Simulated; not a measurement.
# CH5MgSi (charge +1): molecular dynamics, part 2 of 2

Aim: follow the molecule's vibrations and see whether its bonds hold. The start is relaxed first. Runs: 250 steps of 0.25 fs at constant energy, with velocities drawn for 300 K; 250 steps of 1 fs under a Nosé-Hoover thermostat at 300 K. SMILES of the start: [CH2+][Mg][SiH3].

RKS PBE/def2-SVP. Earlier steps stand in the parts before.

### 7 Snapshots as a file

Extended XYZ, with forces in eV/Å:

```xyz
8
time_fs=7.8 T=189 dE=0.0862
C    -2.072    0.592   -1.529   -0.985   -0.243   -0.317
Mg   -0.216    0.355   -0.539    0.371   -0.139    0.241
Si    1.716   -0.453    1.190    0.450    0.557   -0.531
H    -2.655   -0.137   -2.160    0.580   -0.051    0.009
H    -2.909    1.211   -1.130    0.163    0.358    0.234
H     2.305    0.860    1.674   -0.077   -0.151   -0.203
H     2.653   -1.206    0.251   -0.236    0.107    0.273
H     1.189   -1.195    2.342   -0.266   -0.437    0.294
8
time_fs=15.5 T=154 dE=0.1136
C    -2.087    0.577   -1.546   -0.427    0.430    0.419
Mg   -0.218    0.375   -0.570    0.407   -0.221    0.291
Si    1.721   -0.463    1.205   -0.373    0.052    0.469
H    -2.687   -0.151   -2.110    0.033   -0.517   -0.429
H    -2.866    1.236   -1.087    0.170    0.170    0.000
H     2.279    0.837    1.688    0.080    0.216   -0.122
H     2.625   -1.153    0.233    0.081   -0.180   -0.005
H     1.258   -1.237    2.441    0.028    0.049   -0.624
8
time_fs=23.5 T=133 dE=0.1292
C    -2.125    0.572   -1.551    0.127   -0.354    0.068
Mg   -0.210    0.390   -0.595    0.253   -0.281    0.236
Si    1.720   -0.472    1.227   -0.263    0.239    0.093
H    -2.691   -0.230   -2.115    0.174    0.548    0.313
H    -2.800    1.297   -1.041   -0.342   -0.098   -0.263
H     2.265    0.848    1.677    0.051    0.159   -0.067
H     2.607   -1.129    0.219    0.100   -0.180   -0.019
H     1.326   -1.281    2.439   -0.101   -0.033   -0.361
8
time_fs=31.2 T=79 dE=0.1718
C    -2.154    0.560   -1.546    0.988    0.553    0.675
Mg   -0.196    0.399   -0.614    0.072   -0.322    0.220
Si    1.714   -0.474    1.249    0.336    0.743   -1.030
H    -2.680   -0.239   -2.086   -0.477   -0.099   -0.114
H    -2.791    1.335   -1.048   -0.356   -0.356   -0.386
H     2.260    0.884    1.653   -0.088   -0.225   -0.025
H     2.604   -1.137    0.206   -0.148    0.077    0.243
H     1.371   -1.336    2.379   -0.326   -0.372    0.417
8
time_fs=39.0 T=140 dE=0.1244
C    -2.144    0.564   -1.518    0.070   -0.240   -0.194
Mg   -0.179    0.399   -0.627    0.048   -0.328    0.322
Si    1.712   -0.464    1.254   -0.224   -0.177   -0.287
H    -2.729   -0.237   -2.056    0.272    0.294    0.267
H    -2.851    1.320   -1.117   -0.185    0.037    0.007
H     2.242    0.889    1.627    0.029   -0.018    0.180
H     2.582   -1.136    0.229    0.084    0.010   -0.037
H     1.363   -1.439    2.367   -0.094    0.422   -0.258
8
time_fs=47.0 T=94 dE=0.1597
C    -2.129    0.566   -1.491   -0.590    0.571   -0.019
Mg   -0.162    0.391   -0.633    0.012   -0.275    0.384
Si    1.707   -0.456    1.252   -0.399   -0.324   -0.236
H    -2.744   -0.206   -1.992    0.218   -0.561   -0.174
H    -2.933    1.299   -1.193    0.533    0.044    0.187
H     2.229    0.888    1.635    0.079    0.070    0.255
H     2.575   -1.133    0.247    0.235   -0.033   -0.208
H     1.331   -1.474    2.318   -0.087    0.508   -0.189
8
time_fs=54.8 T=148 dE=0.1182
C    -2.138    0.585   -1.471    0.007   -0.446   -0.405
Mg   -0.144    0.378   -0.629   -0.132   -0.153    0.307
Si    1.695   -0.453    1.242    0.336    0.546   -1.104
H    -2.707   -0.256   -1.947    0.339   -0.104    0.060
H    -2.939    1.302   -1.228   -0.080    0.531    0.355
H     2.228    0.893    1.688   -0.065   -0.268    0.087
H     2.607   -1.132    0.233   -0.051    0.171    0.133
H     1.278   -1.425    2.248   -0.354   -0.277    0.566
8
time_fs=62.5 T=223 dE=0.0599
C    -2.151    0.593   -1.465    0.153    0.069    0.076
Mg   -0.130    0.360   -0.619   -0.289    0.025    0.143
Si    1.687   -0.442    1.214   -0.008   -0.056   -0.154
H    -2.620   -0.330   -1.897   -0.160    0.312    0.095
H    -2.932    1.371   -1.210    0.339   -0.490   -0.118
H     2.218    0.857    1.759   -0.013   -0.082    0.004
H     2.634   -1.104    0.238   -0.003    0.050    0.113
H     1.169   -1.403    2.255   -0.019    0.173   -0.159
```

On run 1: The temperature starts at 300 K and averages 135 K in the second half, where it ranges from 79 to 225 K; a mean near half the start is what vibrations about a minimum give, since they share energy equally between motion and strain. The total energy strays from its start by at most 0.01 meV/atom, under 0.1 % of the mean kinetic energy, so a step of 0.25 fs is short enough over this time. The bonds all hold.

### 8 Run 2

250 steps of 1 fs under a Nosé-Hoover thermostat at 300 K, starting from the last frame of an earlier run, with new velocities.

Input file input.yaml:

```yaml
crystal:
  periodic: [false, false, false]
  atoms:
    - { symbol: C, position_ang: [-2.150733, 0.592814, -1.464712] }
    - { symbol: Mg, position_ang: [-0.129964, 0.360073, -0.6186] }
    - { symbol: Si, position_ang: [1.687236, -0.442149, 1.213744] }
    - { symbol: H, position_ang: [-2.619988, -0.330391, -1.896818] }
    - { symbol: H, position_ang: [-2.932146, 1.370623, -1.209631] }
    - { symbol: H, position_ang: [2.218254, 0.856716, 1.75932] }
    - { symbol: H, position_ang: [2.63437, -1.104196, 0.238367] }
    - { symbol: H, position_ang: [1.168494, -1.402697, 2.254757] }
total_charge: 1
basis:
  gaussian: { orbitals: def2-SVP }
hamiltonian:
  xc: pbe
md:
  timestep: 1.0
  n_steps: 250
  ensemble: nvt_nose_hoover
  temperature: 300.0
  initial_velocities: maxwell_boltzmann
  seed: 8295
  nose_hoover: { tau: 50.0, chain_length: 5 }
scf:
  lower_state_search: "off"
```

The run is started by

```console
> dft run input.yaml --threads 2 --pin off --max-ram 3072MiB --backend cpu --events-out ev --progress --plain --runs-dir out
```

What it wrote (excerpt; [...] marks lines left out):

```text
Warning: RAYON_NUM_THREADS=2 ignored (pool sized by the plan → 2); use --threads N
[...]
Functional definition: PBE
[...]
823 factors; their error is unknown
[...]
mean field -14415.53073686 eV, -529.7609833818 hartree, gradient 1.2e-6 eV, S^2 0.000000; 0 other end points of the search recorded, 0 dependent functions left out
[...]
reference -14415.53078289 eV, -529.7609850734 hartree; 18, 18 occupied and 57, 57 virtual orbitals, 823 factors
md step     0: t =     0.00 fs  T =   300.0 K  F+E_penalty+E_count = -14415.53073686 eV  E_kin = 0.232668 eV  conserved = -14415.29806886 eV  (37 SCF iters)
[...]
md step    18: t =    18.00 fs  T =   203.8 K  F+E_penalty+E_count = -14415.44862462 eV  E_kin = 0.158090 eV  conserved = -14415.29609121 eV  (20 SCF iters)
[...]
md step    36: t =    36.00 fs  T =   228.8 K  F+E_penalty+E_count = -14415.43881694 eV  E_kin = 0.177444 eV  conserved = -14415.29494487 eV  (20 SCF iters)
[...]
md step    54: t =    54.00 fs  T =   197.7 K  F+E_penalty+E_count = -14415.37423179 eV  E_kin = 0.153360 eV  conserved = -14415.29749469 eV  (20 SCF iters)
[...]
md step    72: t =    72.00 fs  T =   294.1 K  F+E_penalty+E_count = -14415.38716757 eV  E_kin = 0.228124 eV  conserved = -14415.29752075 eV  (20 SCF iters)
md step    73: t =    73.00 fs  T =   278.7 K  F+E_penalty+E_count = -14415.36975547 eV  E_kin = 0.216174 eV  conserved = -14415.29545115 eV  (20 SCF iters)
```

### 9 The log goes on: dynamics from the last frame of an earlier run

Output, continued (excerpt; [...] marks lines left out):

```text
md step    74: t =    74.00 fs  T =   266.4 K  F+E_penalty+E_count = -14415.35479115 eV  E_kin = 0.206571 eV  conserved = -14415.29323076 eV  (20 SCF iters)
[...]
md step    98: t =    98.00 fs  T =   368.7 K  F+E_penalty+E_count = -14415.38758126 eV  E_kin = 0.285986 eV  conserved = -14415.29674530 eV  (20 SCF iters)
[...]
md step   122: t =   122.00 fs  T =   328.2 K  F+E_penalty+E_count = -14415.33996864 eV  E_kin = 0.254501 eV  conserved = -14415.29581198 eV  (20 SCF iters)
[...]
md step   146: t =   146.00 fs  T =   329.3 K  F+E_penalty+E_count = -14415.34553700 eV  E_kin = 0.255421 eV  conserved = -14415.29258764 eV  (18 SCF iters)
[...]
md step   169: t =   169.00 fs  T =   275.8 K  F+E_penalty+E_count = -14415.31832137 eV  E_kin = 0.213878 eV  conserved = -14415.29319912 eV  (19 SCF iters)
md step   170: t =   170.00 fs  T =   327.8 K  F+E_penalty+E_count = -14415.36102039 eV  E_kin = 0.254228 eV  conserved = -14415.29531160 eV  (20 SCF iters)
```

### 10 More of the same log: dynamics from the last frame of an earlier run

Output, continued (excerpt; [...] marks lines left out):

```text
md step   171: t =   171.00 fs  T =   372.6 K  F+E_penalty+E_count = -14415.39863510 eV  E_kin = 0.289002 eV  conserved = -14415.29785680 eV  (20 SCF iters)
[...]
md step   191: t =   191.00 fs  T =   328.0 K  F+E_penalty+E_count = -14415.37554213 eV  E_kin = 0.254387 eV  conserved = -14415.29327734 eV  (20 SCF iters)
[...]
md step   211: t =   211.00 fs  T =   372.0 K  F+E_penalty+E_count = -14415.43065511 eV  E_kin = 0.288516 eV  conserved = -14415.29576349 eV  (20 SCF iters)
[...]
md step   231: t =   231.00 fs  T =   302.9 K  F+E_penalty+E_count = -14415.39699843 eV  E_kin = 0.234908 eV  conserved = -14415.29745595 eV  (20 SCF iters)
[...]
md step   249: t =   249.00 fs  T =   437.9 K  F+E_penalty+E_count = -14415.51952867 eV  E_kin = 0.339598 eV  conserved = -14415.29854102 eV  (20 SCF iters)
[...]
Total energy: -14415.48840064 eV, -529.7594275545 hartree
Atom 0 at    -2.042812     0.756146    -1.587924 Å, force     0.486442    -0.010578     1.005571 eV/Å
Atom 1 at    -0.273527     0.195416    -0.441379 Å, force    -0.078706     0.233701    -0.035883 eV/Å
Atom 2 at     1.749917    -0.389630     1.137688 Å, force     0.124077    -0.518613     0.116188 eV/Å
Atom 3 at    -2.080764     0.392397    -2.603309 Å, force    -0.161589    -0.294304    -1.274406 eV/Å
Atom 4 at    -3.075039     0.947968    -1.249971 Å, force    -0.269955     0.131021     0.183226 eV/Å
Atom 5 at     2.509787     0.907258     1.168005 Å, force     0.012537    -0.003704     0.027500 eV/Å
Atom 6 at     2.569787    -1.606000     0.753188 Å, force    -0.154041     0.322225    -0.085132 eV/Å
Atom 7 at     0.974446    -0.690833     2.392140 Å, force     0.041235     0.140251     0.062936 eV/Å
Dipole moment:    -0.739793     0.209737    -0.618059 e Å
Checks for a lower state left out: stability, starts, cluster_reference, orbital_swaps, neighbouring_geometries, increment
```

It took 4.4 min on 2 threads of Arm Neoverse N1, shared host; peak memory 0.098 GiB.

### 11 Frames and traces

The trajectory, every 13 steps (energies from step 0):

| time (fs) | T (K) | potential energy change (meV/atom) | conserved energy change (meV/atom) |
| --- | --- | --- | --- |
| 0.0 | 300 | 0.0 | 0.00 |
| 13.0 | 65 | 23.5 | 0.40 |
| 26.0 | 196 | 12.4 | 0.21 |
| 39.0 | 321 | 3.3 | -0.01 |
| 52.0 | 111 | 27.9 | 0.57 |
| 65.0 | 283 | 16.4 | 0.12 |
| 78.0 | 345 | 15.7 | 0.26 |
| 91.0 | 173 | 36.1 | 0.68 |
| 104.0 | 350 | 20.7 | 0.28 |
| 117.0 | 358 | 20.8 | 0.26 |
| 130.0 | 300 | 27.2 | 0.75 |
| 143.0 | 470 | 9.3 | -0.01 |
| 156.0 | 179 | 36.3 | 0.50 |
| 169.0 | 276 | 26.6 | 0.61 |
| 182.0 | 410 | 12.4 | 0.11 |
| 195.0 | 202 | 30.8 | 0.44 |
| 208.0 | 368 | 13.5 | 0.37 |
| 221.0 | 224 | 25.5 | 0.05 |
| 234.0 | 185 | 28.2 | 0.52 |
| 247.0 | 386 | 7.2 | 0.35 |
| 250.0 | 397 | 5.3 | 0.17 |

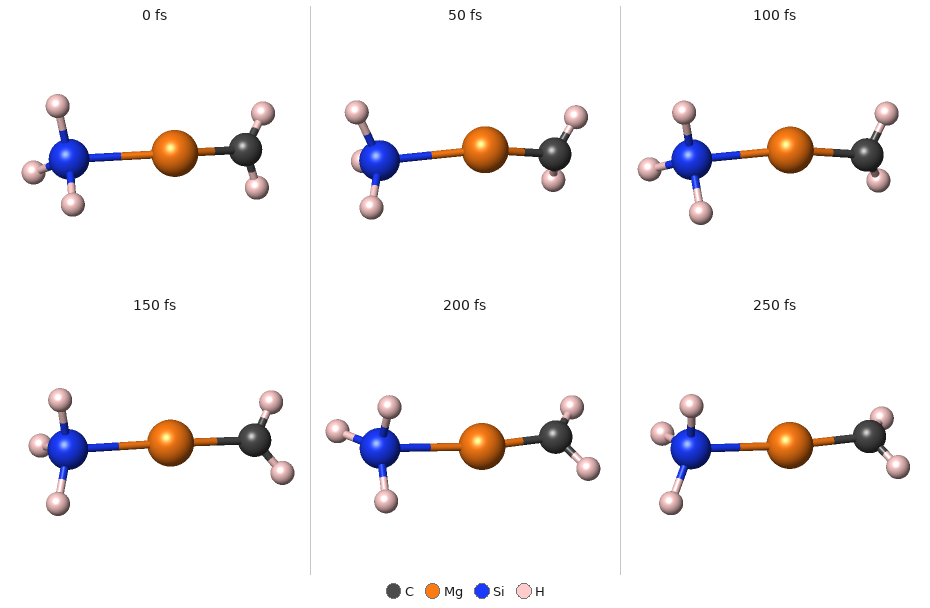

Six frames of the run, seen from a chosen angle. Sticks join atoms within a bonding distance in each frame.

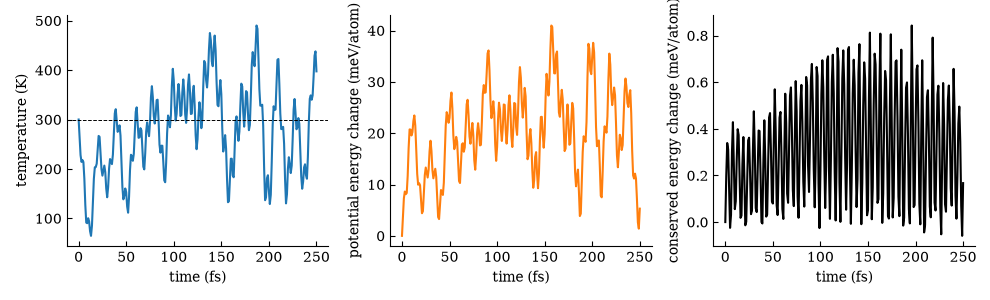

Traces against time; each panel has its own scale. The dashed line is the set temperature.

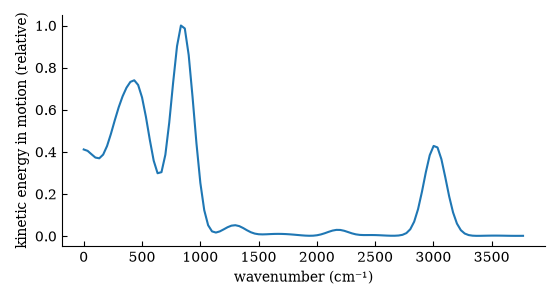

Power spectrum of the mass-weighted velocities; a run of 250 fs resolves no finer than about 270 cm⁻¹.

Maxima of the velocity power spectrum (cm⁻¹, relative height; resolution about 270 cm⁻¹): 430 (74), 830 (100), 3000 (43).

### 12 Positions and forces

Extended XYZ, with forces in eV/Å:

```xyz
8
time_fs=31.0 T=163 dE=0.1323
C    -2.165    0.515   -1.486    1.534    0.381   -0.289
Mg   -0.158    0.426   -0.601   -0.125   -0.398    0.306
Si    1.722   -0.461    1.217   -0.509   -0.309   -0.326
H    -2.824   -0.269   -1.835   -0.635   -0.995   -0.023
H    -2.708    1.455   -1.547   -0.583    0.799    0.243
H     2.265    0.823    1.772    0.164   -0.141    0.051
H     2.580   -1.345    0.349    0.196    0.328   -0.044
H     1.029   -1.405    2.166   -0.042    0.336    0.082
8
time_fs=62.0 T=295 dE=0.1118
C    -2.046    0.529   -1.519    0.598   -0.413    0.173
Mg   -0.189    0.403   -0.518    0.462    0.034   -0.011
Si    1.702   -0.436    1.151   -0.345   -0.544    0.065
H    -2.659   -0.375   -1.471   -0.433   -0.707   -0.096
H    -2.734    1.340   -1.699   -0.572    1.079   -0.196
H     2.363    0.710    1.852    0.101   -0.061   -0.047
H     2.520   -1.486    0.427    0.095    0.403   -0.021
H     0.723   -1.221    1.998    0.094    0.209    0.133
8
time_fs=94.0 T=308 dE=0.1834
C    -2.075    0.513   -1.605    0.130   -0.180    0.987
Mg   -0.133    0.371   -0.441   -0.945   -0.042   -0.847
Si    1.650   -0.427    1.135    1.132   -0.131    0.186
H    -2.940   -0.199   -1.655    0.389   -0.229   -0.253
H    -2.576    1.494   -1.534   -0.102    0.585   -0.276
H     2.510    0.756    1.492   -0.164    0.088    0.052
H     2.460   -1.201    0.085   -0.329   -0.022    0.267
H     1.244   -1.208    2.347   -0.111   -0.069   -0.114
8
time_fs=125.0 T=260 dE=0.2462
C    -2.004    0.645   -1.589   -1.528   -0.869   -0.605
Mg   -0.293    0.320   -0.506    1.058   -0.002    0.722
Si    1.742   -0.439    1.193    0.305    0.582   -0.672
H    -2.469   -0.382   -1.918    0.200    1.550    0.242
H    -2.792    1.467   -1.533    0.487   -0.730   -0.114
H     2.587    0.785    1.394   -0.192    0.172    0.084
H     2.462   -1.159    0.055   -0.264   -0.341    0.399
H     1.349   -1.044    2.495   -0.068   -0.363   -0.056
8
time_fs=156.0 T=179 dE=0.2903
C    -2.189    0.687   -1.700    0.246    0.732   -1.027
Mg   -0.260    0.249   -0.432   -0.392   -0.151   -0.318
Si    1.810   -0.422    1.183   -0.339    0.177   -0.352
H    -2.625    0.213   -2.670    0.349    0.235    1.430
H    -2.822    1.599   -1.430    0.127   -0.875   -0.045
H     2.487    0.866    1.538    0.111    0.008   -0.075
H     2.705   -1.477    0.560   -0.267    0.181    0.227
H     0.887   -0.811    2.299    0.165   -0.305    0.160
8
time_fs=188.0 T=484 dE=0.0347
C    -2.014    0.747   -1.587   -0.448   -0.147   -0.988
Mg   -0.311    0.195   -0.480    0.494   -0.021    0.518
Si    1.767   -0.390    1.177   -0.181   -0.477   -0.404
H    -2.235    0.198   -2.555   -0.004    0.270    0.520
H    -2.949    1.269   -1.275    0.084   -0.094    0.101
H     2.387    0.980    1.167    0.161   -0.073   -0.004
H     2.478   -1.524    0.443   -0.034    0.464    0.144
H     1.285   -0.848    2.512   -0.073    0.078    0.113
8
time_fs=219.0 T=149 dE=0.2669
C    -2.000    0.779   -1.619    1.032   -0.454    1.240
Mg   -0.232    0.160   -0.421   -0.655    0.393   -0.552
Si    1.692   -0.369    1.133    0.703   -0.820    0.345
H    -2.385    0.403   -2.547   -0.112   -0.380   -1.609
H    -2.907    0.928   -1.036   -0.773    0.559    0.668
H     2.305    1.004    0.988    0.163   -0.062    0.004
H     2.430   -1.548    0.519    0.004    0.442   -0.298
H     1.544   -0.836    2.543   -0.363    0.322    0.203
8
time_fs=250.0 T=397 dE=0.0424
C    -2.043    0.756   -1.588    0.486   -0.011    1.006
Mg   -0.274    0.195   -0.441   -0.079    0.234   -0.036
Si    1.750   -0.390    1.138    0.124   -0.519    0.116
H    -2.081    0.392   -2.603   -0.162   -0.294   -1.274
H    -3.075    0.948   -1.250   -0.270    0.131    0.183
H     2.510    0.907    1.168    0.013   -0.004    0.028
H     2.570   -1.606    0.753   -0.154    0.322   -0.085
H     0.974   -0.691    2.392    0.041    0.140    0.063
```

On run 2: Against a set 300 K the second half averages 301 K with a spread of 92 K. The conserved energy strays from its start by at most 0.84 meV/atom, 3.1 % of the mean kinetic energy, fair for a step of 1 fs. The bonding pattern survives the run.

### 13 Outcome

This closing draws on all 2 parts.

```
                                     quantity                                    value
                      relaxation of the start                 10 moves, 0.461 eV lower
                                run 1: length                     250 steps of 0.25 fs
      run 1: temperature, first and last step                            300 and 223 K
              run 1: temperature, second half             mean 135 K, from 79 to 225 K
         run 1: potential energy, second half  +16 meV/atom from this run's first step
    run 1: largest change of the total energy                            0.01 meV/atom
                run 1: bonds formed or broken                                        0
                                run 2: length                        250 steps of 1 fs
      run 2: temperature, first and last step                            300 and 397 K
              run 2: temperature, second half            mean 301 K, from 129 to 490 K
         run 2: potential energy, second half  +22 meV/atom from this run's first step
run 2: largest change of the conserved energy                            0.84 meV/atom
                run 2: bonds formed or broken                                        0
```

**Reading.** Mean temperatures of the second halves: 135 K, 301 K. No bond formed or broke in any run. A run of 250 fs with 8 atoms shows the motion but fixes no equilibrium value. The nuclei move classically, without zero-point motion, which matters most for hydrogen.
